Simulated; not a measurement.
## Run report: Zr₄Al₃N₃O₈, single-point calculation

The run: single-point calculation of Zr₄Al₃N₃O₈ (disordered cell, 18 atoms in the cell). Method and program: DFT PBE, scalar-relativistic, plane waves, PAW, no spin polarisation.

It belongs to a series of runs on one base structure; here: last frame at 2740 K on a finer mesh. Figures and captions count atoms from 1; the log counts them from 0 in places.

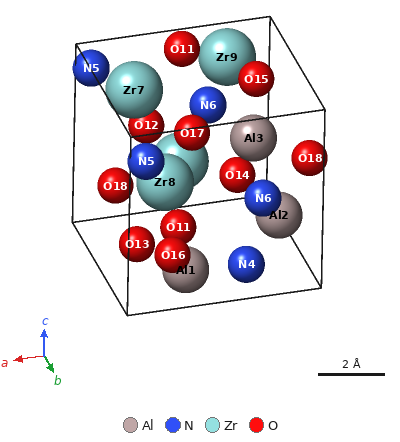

Fig. 1: The input geometry (spheres-only view of the cell of the calculation, seen at an oblique angle; atoms are numbered from 1 in the order of the input).

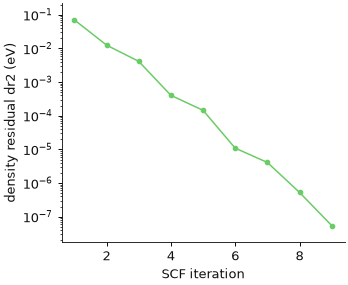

Fig. 2: Convergence of the self-consistent field: density residual dr2 against the SCF iteration. The residual falls at every step.

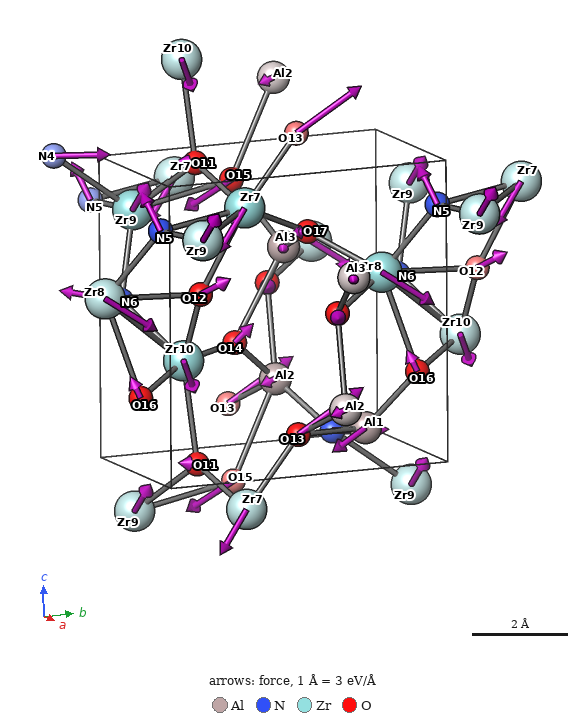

Fig. 3: Forces on the atoms as pink arrows (ball-and-stick view of the cell of the calculation, seen slightly off an axis; neighbours outside the cell are drawn fainter; atoms are numbered from 1 in the order of the input). The largest act on O13 (5.19 eV/Å); O15 (4.46 eV/Å); Zr8 (4.31 eV/Å); N6 (4.06 eV/Å), among others. The geometry is not a stationary point of this energy.

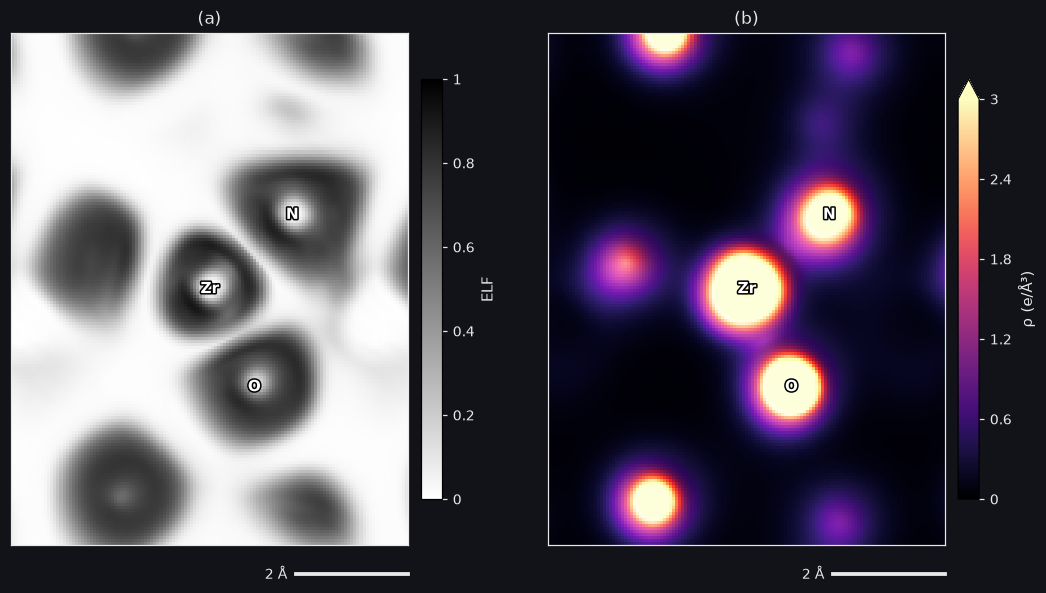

Fig. 4: (a) electron localisation function; (b) valence pseudo-density on the (11̄0) plane of the calculation cell. The plane passes through N, Zr and O nuclei. Zr–N (1.99 Å): the density is about 0.96 e/Å³ at the midpoint; the ELF peaks at about 0.80 in the valence shell of N, 0.6 Å from its nucleus, and drops to about 0.35 between the two atoms. Zr–O (1.93 Å): ρ is about 1 e/Å³ halfway; the ELF peaks at about 0.80 in the valence shell of O, 0.6 Å from its nucleus, and drops to about 0.30 between the two atoms. Away from the nuclei the density in this plane falls to 0.008 e/Å³ at its lowest. The strong features right at Zr lie inside the PAW spheres (semicore, d or f shells) and say nothing about bonding. Core electrons are frozen (PAW), so the fields are smoothed inside the atomic spheres.

The input that produced these results follows, with the program's output.

The input:
```yaml
crystal:
  lattice:
    - [6.066081, -0.097633, -0.081412]
    - [-0.097633, 6.097538, 0.196432]
    - [-0.081412, 0.196432, 6.396164]
  atoms:
    - { symbol: Al, position: [0.6423314532, 0.793659103, 0.0945650541] }
    - { symbol: Al, position: [0.1104085599, 0.6041623651, 0.2190572413] }
    - { symbol: Al, position: [0.2496717139, 0.6016035974, 0.6717922252] }
    - { symbol: "N", position: [0.318620342, 0.756050897, 0.0550306242] }
    - { symbol: "N", position: [0.9162210587, 0.9893184729, 0.8461696891] }
    - { symbol: "N", position: [0.3111655504, 0.998738233, 0.5514337471] }
    - { symbol: Zr, position: [0.7901216556, 0.3253449572, 0.8804041752] }
    - { symbol: Zr, position: [0.76679796, 0.8251061899, 0.620556327] }
    - { symbol: Zr, position: [0.2355557563, 0.0608738455, 0.8410425181] }
    - { symbol: Zr, position: [0.5018830186, 0.1737563302, 0.3568104506] }
    - { symbol: O, position: [0.5162853686, 0.2170916979, 0.01172281] }
    - { symbol: O, position: [0.6844799366, 0.1907285949, 0.5945132208] }
    - { symbol: O, position: [0.8133269056, 0.5076550027, 0.1144851182] }
    - { symbol: O, position: [0.2750704278, 0.4165571508, 0.3723634697] }
    - { symbol: O, position: [0.1911178957, 0.429689246, 0.9040442801] }
    - { symbol: O, position: [0.7589834551, 0.9532717904, 0.2786632212] }
    - { symbol: O, position: [0.5698229835, 0.6078380835, 0.7541037585] }
    - { symbol: O, position: [0.9619251031, 0.6146229058, 0.5218072434] }
basis:
  ecutwfc: 420
kpoints:
  mp_grid: { grid: [3, 3, 3] }
hamiltonian:
  xc: pbe
scf:
  occupations: { method: fermi_dirac, width: 0.2361 }
output:
  forces: true
  stress: true
  eigenvalues: true
  populations: true
  write_density: true
  write_potential: true
  elf: true
  volumetric_format: npy
```

Run as:
```bash
dft run input.yaml --threads 2 --pin off --max-ram 5120MiB --backend cpu --events-out ev --progress --plain --runs-dir out
```

What the program printed:
```
band count auto-derived: 82 (N_el = 120.0; filled up to band 60; 78 by the electrons, moments and atoms)
Engine: dft, aarch64-unknown-linux-gnu
Pseudopotentials: kind: paw
Pseudopotential: Al, paw, valence charge 3, recommended cutoff 420 eV (normal), Al.paw
Pseudopotential: N, paw, valence charge 5, recommended cutoff 420 eV (normal), N.paw
Pseudopotential: Zr, paw, valence charge 12, recommended cutoff 420 eV (normal), Zr.paw
Pseudopotential: O, paw, valence charge 6, recommended cutoff 420 eV (normal), O.paw
Functional definition: PBE
  parameter kappa = 0.804
  parameter beta = 0.06672455060314922
  exchange = pbe_x(kappa = kappa, mu = beta*pi^2/3)
  correlation = pbe_c(beta = beta)
Crystal: 18 atoms, lattice volume = 236.250 Å³
Basis set: ecut = 420 eV, 4619 PW (Γ), exchange–correlation on 90×90×90 points (8 copies of the dense FFT grid, shifted against one another)
Bands: 82, of which v1, the nominal top of the filled ones, is band 60 counted from 1 (59 counted from 0)
Symmetry: 1 space group operations
Space group: P1 (ITA 1), of the structure as read, at distance tolerance 6.2e-5 Å
k-points: 14 of 27 (time reversal used)
Non-local potential: Al, projectors of the file, l = 0: 2, l = 1: 2, l = 2: 1
Non-local potential: N, projectors of the file, l = 0: 2, l = 1: 2, l = 2: 1
Non-local potential: Zr, projectors of the file, l = 0: 3, l = 1: 2, l = 2: 2, l = 3: 2
Non-local potential: O, projectors of the file, l = 0: 2, l = 1: 2, l = 2: 1
PAW form: soft (Blöchl's): semilocal exchange-correlation on the pseudo side does not see the compensation charge
PAW one-centre angular grid: Al, 110 points (default); XC on 64 Gauss nodes
PAW one-centre angular grid: N, 110 points (default); XC on 64 Gauss nodes
PAW one-centre angular grid: Zr, 590 points (default); XC on 64 Gauss nodes
PAW one-centre angular grid: O, 110 points (default); XC on 64 Gauss nodes
Initial density: superposition of atomic densities (neutral atoms: chi_scale 0, normalization atom), corrected by the library's trained network
Initial wavefunctions: pseudopotential atomic-orbital guess
Functional: x = pbe(κ = 0.804, μ = 0.2195149727645171), c = pbe(β = 0.06672455060314922)
SCF iter   1: F=—  HF=-24057.214125 eV  |F-HF|=—  |Δ(HF+E_count)|=         —  Δρ=5.51e-3  dr2=7.08e-2  ethr=1.77e-3  ⟨swp⟩=5.1  Hψ=4628  notcnv=0
preconditioner: auto → Resta (q_TF=auto, 2.437 Å⁻¹)  ε∞=5.1  [insulator: Δε(μ)=1.760 eV  Ē_g=11.249 eV  σ=0.236 eV  W_gap=0.95  n_scr=62 (ndim 8)  ℏωp=22.7 eV  f_vac=0.041  D(μ)=0.24/eV (n_scr^D=0)  ε∞_Penn≈5.1]
SCF iter   2: F=—  HF=-24057.205971 eV  |F-HF|=—  |Δ(HF+E_count)|=   8.15e-3  Δρ=2.87e-3  dr2=1.26e-2  ethr=5.90e-5  ⟨swp⟩=3.0  Hψ=2170  notcnv=0
SCF iter   3: F=—  HF=-24057.206012 eV  |F-HF|=—  |Δ(HF+E_count)|=   4.13e-5  Δρ=1.34e-3  dr2=4.15e-3  ethr=1.05e-5  ⟨swp⟩=2.0  Hψ=1638  notcnv=0
SCF iter   4: F=—  HF=-24057.206462 eV  |F-HF|=—  |Δ(HF+E_count)|=   4.50e-4  Δρ=3.46e-4  dr2=4.05e-4  ethr=3.46e-6  ⟨swp⟩=2.7  Hψ=1867  notcnv=0
SCF iter   5: F=—  HF=-24057.206514 eV  |F-HF|=—  |Δ(HF+E_count)|=   5.25e-5  Δρ=2.32e-4  dr2=1.45e-4  ethr=3.37e-7  ⟨swp⟩=2.0  Hψ=1644  notcnv=0
SCF iter   6: F=—  HF=-24057.206523 eV  |F-HF|=—  |Δ(HF+E_count)|=   8.22e-6  Δρ=6.74e-5  dr2=1.09e-5  ethr=1.21e-7  ⟨swp⟩=2.0  Hψ=1638  notcnv=0
SCF iter   7: F=—  HF=-24057.206460 eV  |F-HF|=—  |Δ(HF+E_count)|=   6.31e-5  Δρ=4.34e-5  dr2=4.09e-6  ethr=9.11e-9  ⟨swp⟩=2.0  Hψ=1839  notcnv=0
SCF iter   8: F=—  HF=-24057.206460 eV  |F-HF|=—  |Δ(HF+E_count)|=   1.36e-7  Δρ=1.44e-5  dr2=5.25e-7  ethr=3.41e-9  ⟨swp⟩=2.0  Hψ=1705  notcnv=0
SCF iter   9: F=-24057.206460 eV  HF=-24057.206460 eV  |F-HF|=3.66e-8  |Δ(HF+E_count)|=   3.35e-7  Δρ=3.89e-6  dr2=5.44e-8  ethr=8.33e-11  ⟨swp⟩=11.0  Hψ=7368  notcnv=0
SCF 1 converged in 9 iterations: F = -24057.206460 eV  dr2 = 5.44e-8
  greatest PAW one-centre occupation: 0.996 electrons in one spin orbital (limit 2), on the Zr atom at site 8 (counted from 0), in its partial waves of l = 0
SCF converged after 9 iterations
Free energy (F): -24057.206460 eV
Harris-Foulkes:  -24057.206460 eV  (|F-HF|=3.66e-8)
Internal energy: -24057.132467 eV  (E = F + TS)
E sigma→0 (E₀):  -24057.169464 eV
Entropy (-TS):   -0.073993 eV (-4.111 meV/atom)
Fermi energy:    9.719016 eV
--- Per-component energies (eV) ---
  E_band       = -577.113852
  E_kinetic    = 3215.062623
  E_local      = -7586.054020  (includes V_loc(G=0)·N_el)
  E_nonlocal   = 856.260096
  E_hartree    = 2725.294411
  E_xc         = -1544.837970
  E_vxc        = -1843.791383  (∫ρ·V_xc dr)
  E_paw        = -14859.758631  (= ΣΔE_a)
  E_vpaw       = -669.197261  (= ΣTr[D̂ρ^β])
  E_aug_tail   = 0.020000  (compensation charges beyond the density's cutoff)
  E_ewald      = -6863.118976
  E_smearing   = -0.073993  (= −TS)
  E_closure    = 0.000000  (closes the sum)
  Σ components = -24057.206460   (vs F -24057.206460, Δ=0.00e0)
--- Forces (eV/Å), atoms counted from 1 ---
  atom   1  Al    -1.37145369    -1.91720297    -1.62104299
  atom   2  Al     0.07875874    -1.09927517    -0.38393937
  atom   3  Al     0.64555862    -0.23025680    -0.20584460
  atom   4  N      1.23648635     3.46103604    -0.00211163
  atom   5  N     -1.30312060    -0.81862923     2.43092772
  atom   6  N     -1.03543833    -3.83892546     0.80510663
  atom   7  Zr    -0.38327222    -1.78451689    -2.91141421
  atom   8  Zr    -0.54308496     3.56456081    -2.35301583
  atom   9  Zr     2.33574238     0.49412449     1.95176706
  atom  10  Zr    -1.92852103     1.21342440    -2.36780510
  atom  11  O      0.27018068    -1.37231608     0.19812147
  atom  12  O      1.72989746     1.60004281     1.09583325
  atom  13  O      1.00832948     4.17297721     2.90959665
  atom  14  O      0.56459759     1.17272940     1.26037479
  atom  15  O     -3.11479478    -2.37868045    -2.12472146
  atom  16  O     -0.15222513    -0.63428312     1.48807268
  atom  17  O     -0.68662886    -0.93912758    -0.08792682
  atom  18  O      2.64906848    -0.66568054    -0.08201375
  max |Σ_I F_I| component: 8.02e-5 eV/Å
--- Stress (GPa, compression-positive) ---
        0.817737      -2.200495       1.896528
       -2.200499       2.904466       1.956262
        1.896526       1.956254       2.949052
  P = ⅓ Tr σ = 2.2238 GPa (22.238 kbar)
--- Band table (eV; the first three rows and the last of 14) ---
  k-point 0: bands = ["-40.2922", "-39.8241", "-39.4844", "-39.2533", "-18.8211", "-18.6256", "-18.5254", "-18.4005", "-18.2863", "-18.1404", "-17.9688", "-17.7849", "-17.7123", "-17.5728", "-17.4547", "-17.3384", "-10.1237", "-9.5405", "-9.4015", "-9.3347", "-8.9276", "-8.6437", "-8.5264", "-8.1564", "-4.1167", "-3.8025", "-3.2730", "2.2529", "2.3589", "2.5845", "3.1543", "3.2135", "3.3235", "3.5360", "3.8711", "3.9510", "4.0089", "4.2110", "4.5582", "4.6852", "4.7171", "4.7975", "5.0265", "5.2851", "5.3574", "5.3710", "5.6374", "5.7763", "5.8929", "6.0585", "6.1997", "6.3455", "6.4775", "6.6056", "6.7562", "7.1929", "7.2894", "7.5392", "8.1673", "8.6096", "10.6011", "10.9394", "11.3618", "11.7027", "11.8601", "12.1493", "12.2767", "12.4038", "12.6178", "12.8408", "13.1310", "13.3013", "13.5984", "13.7888", "14.0122", "14.1862", "14.3470", "14.7384", "14.7859", "15.2877", "15.4984", "15.6854"]
  k-point 1: bands = ["-40.2921", "-39.8241", "-39.4843", "-39.2534", "-18.8087", "-18.6466", "-18.5269", "-18.3859", "-18.2891", "-18.1398", "-17.9715", "-17.7771", "-17.7122", "-17.5644", "-17.4725", "-17.3397", "-9.9847", "-9.6754", "-9.4170", "-9.3278", "-8.9593", "-8.6245", "-8.4627", "-8.1994", "-4.1318", "-3.7938", "-3.2850", "2.1298", "2.2609", "2.5885", "3.1334", "3.3008", "3.3869", "3.6820", "3.8264", "4.0706", "4.1148", "4.3315", "4.4890", "4.6564", "4.7633", "4.9118", "4.9791", "5.2232", "5.3175", "5.4145", "5.4305", "5.6565", "5.8580", "5.9644", "6.2213", "6.4070", "6.4837", "6.6417", "6.9039", "7.1460", "7.2581", "7.3455", "8.1502", "8.7677", "10.8101", "11.1259", "11.4054", "11.6919", "11.8672", "12.0892", "12.2545", "12.3492", "12.5540", "12.8306", "12.9808", "13.1807", "13.4708", "13.7461", "14.0797", "14.1546", "14.3863", "14.7036", "14.9288", "15.0526", "15.5229", "15.6658"]
  k-point 2: bands = ["-40.2919", "-39.8243", "-39.4844", "-39.2533", "-18.8230", "-18.6152", "-18.5234", "-18.3905", "-18.2889", "-18.1548", "-17.9820", "-17.7816", "-17.7113", "-17.5708", "-17.4555", "-17.3393", "-9.9872", "-9.6138", "-9.4792", "-9.3119", "-8.9560", "-8.6242", "-8.4919", "-8.1661", "-4.1437", "-3.8291", "-3.2675", "2.2186", "2.2724", "2.6298", "2.9627", "3.3274", "3.4104", "3.6453", "3.7614", "3.9402", "4.1441", "4.2641", "4.3754", "4.5471", "4.7806", "4.9711", "5.1061", "5.2574", "5.4716", "5.5097", "5.5640", "5.6301", "5.9199", "5.9842", "6.1806", "6.3802", "6.4611", "6.6149", "6.7762", "7.1001", "7.2532", "7.5832", "8.1054", "8.5754", "10.6375", "11.2544", "11.3929", "11.6008", "11.9205", "12.0428", "12.2471", "12.6243", "12.6677", "13.0812", "13.1949", "13.4270", "13.5196", "13.7833", "13.8639", "14.0978", "14.4537", "14.6238", "14.7788", "14.8387", "15.5288", "15.6250"]
  k-point 13: bands = ["-40.2918", "-39.8243", "-39.4843", "-39.2536", "-18.8105", "-18.6226", "-18.5329", "-18.3935", "-18.2854", "-18.1542", "-17.9731", "-17.7753", "-17.7127", "-17.5764", "-17.4649", "-17.3397", "-9.8708", "-9.6616", "-9.5145", "-9.3015", "-8.8624", "-8.6123", "-8.5867", "-8.2176", "-4.1442", "-3.8449", "-3.2867", "2.0627", "2.3939", "2.7273", "3.1224", "3.2774", "3.3105", "3.5898", "3.7520", "3.9306", "4.0393", "4.2585", "4.4701", "4.6147", "4.7097", "4.9650", "5.0865", "5.2376", "5.3445", "5.4825", "5.5325", "5.7477", "5.8566", "6.0177", "6.2079", "6.3283", "6.5409", "6.7183", "6.8282", "7.0683", "7.2275", "7.6368", "8.0895", "8.8030", "10.8851", "11.1935", "11.3870", "11.6275", "11.9343", "12.1461", "12.2198", "12.6788", "12.8183", "13.0614", "13.2342", "13.3128", "13.3977", "13.6487", "13.7569", "13.8438", "14.1891", "14.4704", "14.6409", "14.8297", "15.4071", "15.5092"]
--- Löwdin populations: 18 sites ---
  site symbol       q [e]
     0     Al      1.9562
     1     Al      1.8347
     2     Al      1.9487
     3      N      5.8762
     4      N      5.6762
     5      N      5.6833
     6     Zr     10.5975
     7     Zr     10.7187
     8     Zr     10.8604
     9     Zr     10.6849
    10      O      6.6186
    11      O      6.5991
    12      O      6.6886
    13      O      6.7566
    14      O      6.7496
    15      O      6.7765
    16      O      6.6368
    17      O      6.6582
  spilling = 0.005660 (of n_electrons = 120.000000)
```

File populations.tsv:
```
# site	symbol	l	j	q
# orbitals = lowdin
# n_electrons = 120.000000
# spilling = 0.005660
0	Al	0_3S	-	0.634644
0	Al	1_3P	-	1.321584
1	Al	0_3S	-	0.585734
1	Al	1_3P	-	1.248991
2	Al	0_3S	-	0.622995
2	Al	1_3P	-	1.325705
3	N	0_2S	-	1.523579
3	N	1_2P	-	4.352583
4	N	0_2S	-	1.510967
4	N	1_2P	-	4.165273
5	N	0_2S	-	1.552553
5	N	1_2P	-	4.130737
6	Zr	0_4S	-	1.936511
6	Zr	0_5S	-	0.394549
6	Zr	1_4P	-	5.969559
6	Zr	2_4D	-	2.296906
7	Zr	0_4S	-	1.928761
7	Zr	0_5S	-	0.378502
7	Zr	1_4P	-	5.955894
7	Zr	2_4D	-	2.455587
8	Zr	0_4S	-	1.932596
8	Zr	0_5S	-	0.422471
8	Zr	1_4P	-	5.956884
8	Zr	2_4D	-	2.548428
9	Zr	0_4S	-	1.935965
9	Zr	0_5S	-	0.394816
9	Zr	1_4P	-	5.956080
9	Zr	2_4D	-	2.398016
10	O	0_2S	-	1.723520
10	O	1_2P	-	4.895066
11	O	0_2S	-	1.705924
11	O	1_2P	-	4.893198
12	O	0_2S	-	1.685916
12	O	1_2P	-	5.002667
13	O	0_2S	-	1.689408
13	O	1_2P	-	5.067192
14	O	0_2S	-	1.744027
14	O	1_2P	-	5.005547
15	O	0_2S	-	1.698299
15	O	1_2P	-	5.078198
16	O	0_2S	-	1.703286
16	O	1_2P	-	4.933501
17	O	0_2S	-	1.703878
17	O	1_2P	-	4.954352
```

Summary:

| quantity | value |
| --- | --- |
| outcome | converged |
| electrons treated | 120 |
| free energy | −24057.2065 eV |
| Fermi energy | 9.719 eV |
| gap on the k-point mesh | 1.80 eV |
| pressure | 2.22 GPa |
| largest force (length of the vector) | 5.186 eV/Å |
| hardware | 2 threads of Arm Neoverse V1, 24 GiB of memory available, shared host |
| wall time | 31 s (CPU time 60 s) |
| peak memory | 0.64 GiB |
